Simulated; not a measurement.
## Run report: Mg24GeF47 (charge −3), single-point calculation (part 1 of 2)

Mg24GeF47 (defect cell, 72 atoms in the cell, total charge −3), computed with DFT, HSE06, PAW, plane waves (unnamed code).

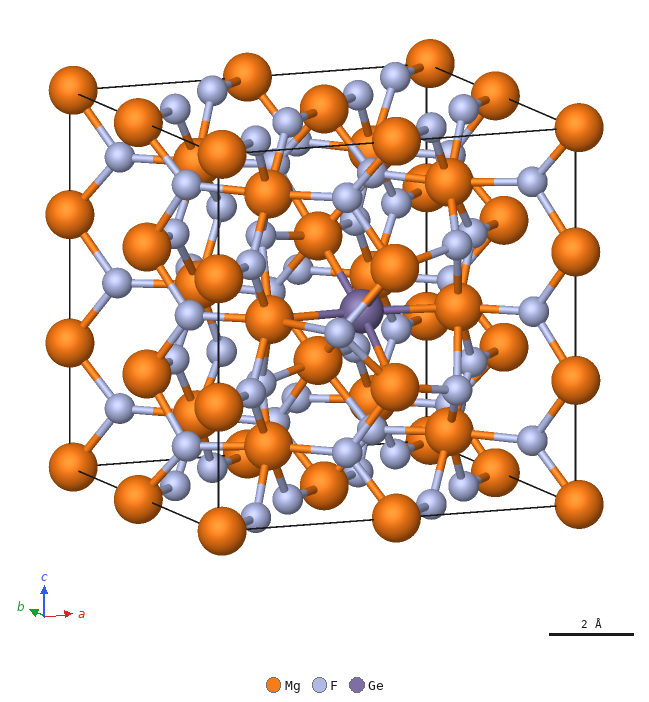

Figure 1. The structure as given in the input (ball-and-stick view of the cell of the calculation, seen slightly off an axis).

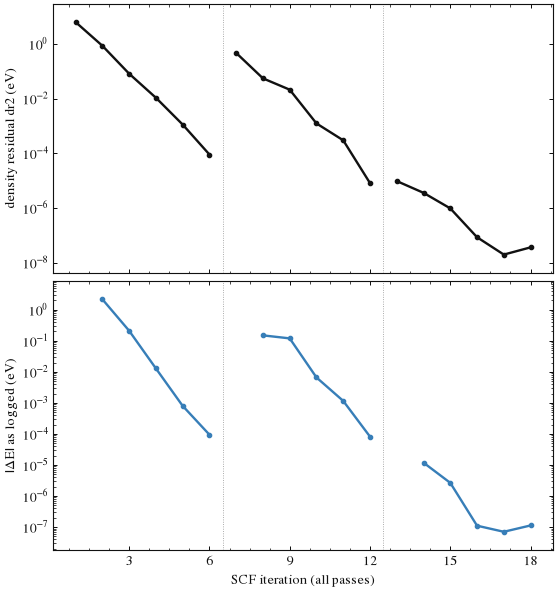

Figure 2. Convergence of the self-consistent field: density residual dr2 and size of the energy change against the SCF iteration. The run starts with a semilocal functional; after that each stretch between dotted lines is one SCF of the hybrid functional between two exact rebuilds of the exchange operator by the outer loop. Early passes are stopped at a loose threshold. The passes take 6, 6 and 6 iterations.

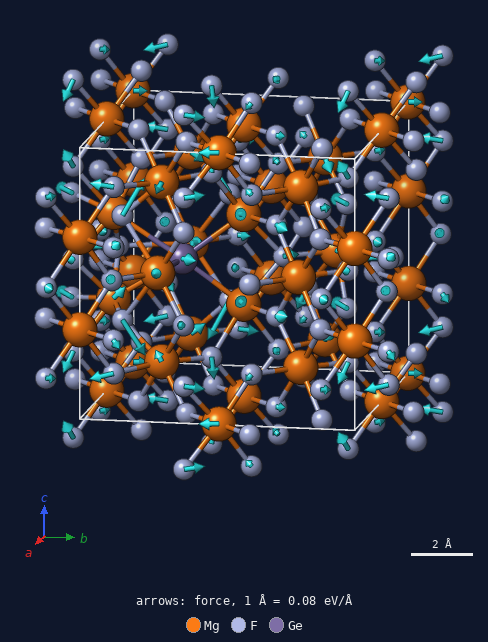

Figure 3. Forces on the atoms as teal arrows (ball-and-stick view of the cell of the calculation, seen slightly off an axis; bonded neighbours outside the cell are drawn too); the smallest are left out. The largest act on F38, F39 (0.12 eV/Å); F32, F33, F61 (0.12 eV/Å); F41, F42 (0.10 eV/Å); F29, F30, F57, F59, F66, F68 (0.07 eV/Å), among others. Atoms are counted from 1 in the order of the input and aren't labelled in the picture. 

These pictures come from the run below.

**Input**
```yaml
crystal:
  lattice:
    - [9.277031, 0.000000, 0.000000]
    - [0.000000, 9.277031, 0.000000]
    - [0.000000, 0.000000, 9.187052]
  atoms:
    - { symbol: Mg, position: [0.009869, 0.999175, 0.999944] }
    - { symbol: Mg, position: [0.001402, 0.000877, 0.329512] }
    - { symbol: Mg, position: [0.001325, 0.000931, 0.670366] }
    - { symbol: Mg, position: [0.986017, 0.504499, 0.999929] }
    - { symbol: Mg, position: [0.009234, 0.502520, 0.331492] }
    - { symbol: Mg, position: [0.009234, 0.502528, 0.668366] }
    - { symbol: Mg, position: [0.498348, 0.000196, 0.999928] }
    - { symbol: Mg, position: [0.505126, 0.026628, 0.341998] }
    - { symbol: Mg, position: [0.505040, 0.026937, 0.657837] }
    - { symbol: Mg, position: [0.505074, 0.500511, 0.999952] }
    - { symbol: Mg, position: [0.485738, 0.495727, 0.334770] }
    - { symbol: Mg, position: [0.485493, 0.495924, 0.665161] }
    - { symbol: Mg, position: [0.247653, 0.256677, 0.165570] }
    - { symbol: Mg, position: [0.251364, 0.259937, 0.500005] }
    - { symbol: Mg, position: [0.247644, 0.256746, 0.834315] }
    - { symbol: Mg, position: [0.251959, 0.745695, 0.164941] }
    - { symbol: Mg, position: [0.276767, 0.793302, 0.499947] }
    - { symbol: Mg, position: [0.251905, 0.745800, 0.834916] }
    - { symbol: Mg, position: [0.750471, 0.249548, 0.168952] }
    - { symbol: Mg, position: [0.771634, 0.238779, 0.499780] }
    - { symbol: Mg, position: [0.750431, 0.249582, 0.830773] }
    - { symbol: Mg, position: [0.746263, 0.754219, 0.168444] }
    - { symbol: Mg, position: [0.746661, 0.745829, 0.499959] }
    - { symbol: Mg, position: [0.746225, 0.754228, 0.831449] }
    - { symbol: F, position: [0.165385, 0.145876, 0.999950] }
    - { symbol: F, position: [0.154615, 0.153545, 0.329459] }
    - { symbol: F, position: [0.154577, 0.153563, 0.670451] }
    - { symbol: F, position: [0.149459, 0.648128, 0.999927] }
    - { symbol: F, position: [0.151844, 0.661350, 0.333367] }
    - { symbol: F, position: [0.151822, 0.661408, 0.666511] }
    - { symbol: F, position: [0.657763, 0.147084, 0.999907] }
    - { symbol: F, position: [0.709535, 0.098897, 0.307158] }
    - { symbol: F, position: [0.709657, 0.098871, 0.692604] }
    - { symbol: F, position: [0.661998, 0.649488, 0.999946] }
    - { symbol: F, position: [0.653166, 0.648026, 0.331553] }
    - { symbol: F, position: [0.653068, 0.648069, 0.668342] }
    - { symbol: F, position: [0.343200, 0.357610, 0.999967] }
    - { symbol: F, position: [0.288710, 0.405796, 0.304188] }
    - { symbol: F, position: [0.288485, 0.406069, 0.695802] }
    - { symbol: F, position: [0.339069, 0.853719, 0.999950] }
    - { symbol: F, position: [0.361738, 0.845956, 0.307689] }
    - { symbol: F, position: [0.361684, 0.846066, 0.692150] }
    - { symbol: F, position: [0.835172, 0.355839, 0.999899] }
    - { symbol: F, position: [0.856514, 0.349206, 0.329158] }
    - { symbol: F, position: [0.856449, 0.349208, 0.670543] }
    - { symbol: F, position: [0.850832, 0.851999, 0.999950] }
    - { symbol: F, position: [0.851369, 0.845837, 0.333592] }
    - { symbol: F, position: [0.851385, 0.845800, 0.666290] }
    - { symbol: F, position: [0.076667, 0.394582, 0.153022] }
    - { symbol: F, position: [0.085547, 0.395943, 0.499914] }
    - { symbol: F, position: [0.076534, 0.394490, 0.846875] }
    - { symbol: F, position: [0.098378, 0.897170, 0.166481] }
    - { symbol: F, position: [0.091225, 0.896952, 0.499949] }
    - { symbol: F, position: [0.098350, 0.897214, 0.833384] }
    - { symbol: F, position: [0.598160, 0.401179, 0.159464] }
    - { symbol: F, position: [0.598030, 0.401178, 0.840332] }
    - { symbol: F, position: [0.593860, 0.897123, 0.159310] }
    - { symbol: F, position: [0.598312, 0.897546, 0.499925] }
    - { symbol: F, position: [0.593873, 0.897179, 0.840550] }
    - { symbol: F, position: [0.405707, 0.107917, 0.161572] }
    - { symbol: F, position: [0.344208, 0.012128, 0.499863] }
    - { symbol: F, position: [0.405584, 0.107892, 0.838414] }
    - { symbol: F, position: [0.411388, 0.607020, 0.157170] }
    - { symbol: F, position: [0.406599, 0.625973, 0.499923] }
    - { symbol: F, position: [0.411345, 0.607159, 0.842825] }
    - { symbol: F, position: [0.924772, 0.109057, 0.156511] }
    - { symbol: F, position: [0.925893, 0.102382, 0.499893] }
    - { symbol: F, position: [0.924753, 0.109081, 0.843405] }
    - { symbol: F, position: [0.902799, 0.606362, 0.169031] }
    - { symbol: F, position: [0.904065, 0.599149, 0.499915] }
    - { symbol: F, position: [0.902793, 0.606370, 0.830831] }
    - { symbol: Ge, position: [0.517331, 0.278759, 0.500091] }
  symmetry: { detect: false }
kpoints:
  mp_grid: { grid: [1, 1, 1], shift: [0.25, 0.25, 0.25] }
hamiltonian:
  xc: hse06
total_charge: -3
scf:
  occupations: { method: fermi_dirac, width: 0.01 }
output:
  forces: true
  eigenvalues: true
  populations: true
  charged_corrections: { epsilon: 5.2 }
  eigenstates: { kpoints: [[0.25, 0.25, 0.25]], e_range: [-6.0, 6.0], localisation: true }
  write_density: true
  write_potential: true
  elf: true
  volumetric_format: npy
```

Command:
```bash
dft run in.yaml --threads 8 --pin off --max-ram 15200MiB --runs-dir r --events-out ev --progress --plain
```

**The program's output**
```
Pseudopotentials: kind: paw
Functional definition: HSE06
  parameter a = 0.25
  parameter omega = 0.11/bohr
  exchange = pbe_x - a*pbe_x_sr(omega) + a*exact_x_sr(omega)
  correlation = pbe_c
Crystal: 72 atoms, lattice volume = 790.668 Å³
Basis set: ecut = 420 eV, 15451 PW (Γ), exchange–correlation on 128×128×128 points (8 copies of the dense FFT grid, shifted against one another)
Bands: 365, of which v1, the nominal top of the filled ones, is band 293 counted from 1 (292 counted from 0)
Symmetry: 1 space group operations
k-points: 1
Non-local potential: Mg, projectors of the file, l = 0: 3, l = 1: 2, l = 2: 1
Non-local potential: F, projectors of the file, l = 0: 2, l = 1: 2, l = 2: 1
Non-local potential: Ge, projectors of the file, l = 0: 2, l = 1: 2, l = 2: 3, l = 3: 1
PAW form: soft (Blöchl's): semilocal exchange-correlation on the pseudo side does not see the compensation charge
PAW frozen core: Mg, regenerated for the run's functional, and the local potential with it (the file was generated under x = pbe(κ = 0.804, μ = 0.2195149727645171), c = pbe(β = 0.06672455060314922))
PAW frozen core: F, regenerated for the run's functional, and the local potential with it (the file was generated under x = pbe(κ = 0.804, μ = 0.2195149727645171), c = pbe(β = 0.06672455060314922))
PAW frozen core: Ge, regenerated for the run's functional, and the local potential with it (the file was generated under x = pbe(κ = 0.804, μ = 0.2195149727645171), c = pbe(β = 0.06672455060314922))
PAW one-centre angular grid: Mg, 110 points (default); XC on 96 Gauss nodes
PAW one-centre angular grid: F, 110 points (default); XC on 64 Gauss nodes
PAW one-centre angular grid: Ge, 590 points (default); XC on 64 Gauss nodes
Initial density: superposition of atomic densities (neutral atoms scaled as one to the charged cell's electrons: chi_scale 0, normalization atom), corrected by the library's trained network
Initial wavefunctions: pseudopotential atomic-orbital guess
Functional: x = pbe(κ = 0.804, μ = 0.2195149727645171), c = pbe(β = 0.06672455060314922), warm-up for x = pbe(κ = 0.804, μ = 0.2195149727645171) + 0.25 (exact − pbe) at short range (hse, ω = 0.20786987370883472 Å⁻¹), c = pbe(β = 0.06672455060314922); HSE06 as pw.x's `hse` composes it (authors' and Libxc's form: `xc: wpbeh`)
SCF iter   1: F=—  HF=-88548.469047 eV  |F-HF|=—  |Δ(HF+E_count)|=         —  Δρ=2.07e-2  dr2=6.24e0  ethr=1.77e-3  ⟨swp⟩=19.0  Hψ=1717  notcnv=0
preconditioner: auto → none  [insulator: Δε(μ)=4.379 eV  Ē_g=19.323 eV  σ=0.010 eV  W_gap=1.00  n_scr=250 (ndim 8)  ℏωp=26.2 eV  f_vac=0.078  D(μ)=0.00/eV (n_scr^D=0)]
SCF iter   2: F=—  HF=-88546.287066 eV  |F-HF|=—  |Δ(HF+E_count)|=    2.18e0  Δρ=1.06e-2  dr2=8.50e-1  ethr=1.06e-3  ⟨swp⟩=11.0  Hψ=1042  notcnv=0  defer=8
iter 3 solved again at ethr=1.36e-5 eV; its pass at ethr=1.45e-4 eV (dr2=7.98e-2 eV) is discarded
SCF iter   3: F=—  HF=-88546.075848 eV  |F-HF|=—  |Δ(HF+E_count)|=   2.11e-1  Δρ=3.49e-3  dr2=8.10e-2  ethr=1.36e-5  ⟨swp⟩=8.0  Hψ=1784  notcnv=0  defer=7
SCF iter   4: F=—  HF=-88546.062988 eV  |F-HF|=—  |Δ(HF+E_count)|=   1.29e-2  Δρ=1.30e-3  dr2=1.07e-2  ethr=1.36e-5  ⟨swp⟩=7.0  Hψ=901  notcnv=0  defer=5
SCF iter   5: F=—  HF=-88546.062185 eV  |F-HF|=—  |Δ(HF+E_count)|=   8.03e-4  Δρ=5.15e-4  dr2=1.12e-3  ethr=1.82e-6  ⟨swp⟩=8.0  Hψ=1044  notcnv=0  defer=6
SCF iter   6: F=-88546.062092 eV  HF=-88546.062090 eV  |F-HF|=1.12e-6  |Δ(HF+E_count)|=   9.48e-5  Δρ=1.47e-4  dr2=8.99e-5  ethr=1.90e-7  ⟨swp⟩=6.0  Hψ=849  notcnv=0  defer=4
SCF 1 stopped early in 6 iterations: F = -88546.062092 eV  dr2 = 8.99e-5
  greatest PAW one-centre occupation: 1.000 electrons in one spin orbital (limit 2), on the Mg atom at site 9 (counted from 0), in its partial waves of l = 0
Initial density: handed on by an earlier stage of this run
Initial wavefunctions: those handed on with the density
Functional: x = pbe(κ = 0.804, μ = 0.2195149727645171) + 0.25 (exact − pbe) at short range (hse, ω = 0.20786987370883472 Å⁻¹), c = pbe(β = 0.06672455060314922); HSE06 as pw.x's `hse` composes it (authors' and Libxc's form: `xc: wpbeh`)
Exchange kernel: α = 0.2500, screened, ω = 0.2079 Å⁻¹, Wigner–Seitz truncation, v(0) = 865.0955 eV·Å³, q-mesh 1×1×1, nearest image of the exchange supercell L = 9.19 Å, pair-density grid 45×45×45, without the augmentation charges, whose exchange is taken in its separable form (sized by the pseudopotential files, 64×64×64 at the most), smooth part of the exchange summed in real space on grids 50×52
Frozen-core exchange: fock
SCF iter   1: F=—  HF=-88549.633921 eV  |F-HF|=—  |Δ(HF+E_count)|=         —  Δρ=8.46e-3  dr2=4.65e-1  ethr=1.53e-7  ⟨swp⟩=11.0  Hψ=1876  notcnv=0
preconditioner: auto → none  [insulator: Δε(μ)=3.210 eV  Ē_g=17.230 eV  σ=0.010 eV  W_gap=1.00  n_scr=250 (ndim 8)  ℏωp=22.5 eV  f_vac=0.067  D(μ)=0.00/eV (n_scr^D=0)]
SCF iter   2: F=—  HF=-88549.484405 eV  |F-HF|=—  |Δ(HF+E_count)|=   1.50e-1  Δρ=4.36e-3  dr2=5.47e-2  ethr=1.53e-7  ⟨swp⟩=5.0  Hψ=1510  notcnv=0
SCF iter   3: F=—  HF=-88549.604662 eV  |F-HF|=—  |Δ(HF+E_count)|=   1.20e-1  Δρ=1.96e-3  dr2=2.11e-2  ethr=1.53e-7  ⟨swp⟩=5.0  Hψ=1419  notcnv=0
SCF iter   4: F=—  HF=-88549.598052 eV  |F-HF|=—  |Δ(HF+E_count)|=   6.61e-3  Δρ=4.63e-4  dr2=1.23e-3  ethr=1.53e-7  ⟨swp⟩=4.0  Hψ=1172  notcnv=0
SCF iter   5: F=—  HF=-88549.599207 eV  |F-HF|=—  |Δ(HF+E_count)|=   1.16e-3  Δρ=1.98e-4  dr2=2.97e-4  ethr=1.53e-7  ⟨swp⟩=6.0  Hψ=805  notcnv=0  defer=6
SCF iter   6: F=-88549.599107 eV  HF=-88549.599125 eV  |F-HF|=1.82e-5  |Δ(HF+E_count)|=   8.21e-5  Δρ=4.20e-5  dr2=8.10e-6  ethr=4.51e-8  ⟨swp⟩=5.0  Hψ=847  notcnv=0
SCF 2 stopped early in 6 iterations: F = -88549.599107 eV  dr2 = 8.10e-6
  Residual-converged pass: ⟨swp⟩=4.0  Hψ=1119  notcnv=0  max |occ|·‖R‖ = 4.7e-6 eV (tolerance 6.7e-6 eV)  dr2=8.25e-6  dr2_onsite=7.60e-7  max |Δocc| = 0.0e0
hybrid outer 1: dexx = +1.376e-1 eV, tail = 6.56e-4 eV
```

Run time: a run of the HSE06 single point behind this (72 atoms in its input) needed 14 s (wall time) on one NVIDIA GB200 GPU, with 8 threads of Arm Neoverse V2. The host was shared, and the unnamed code was a development build.
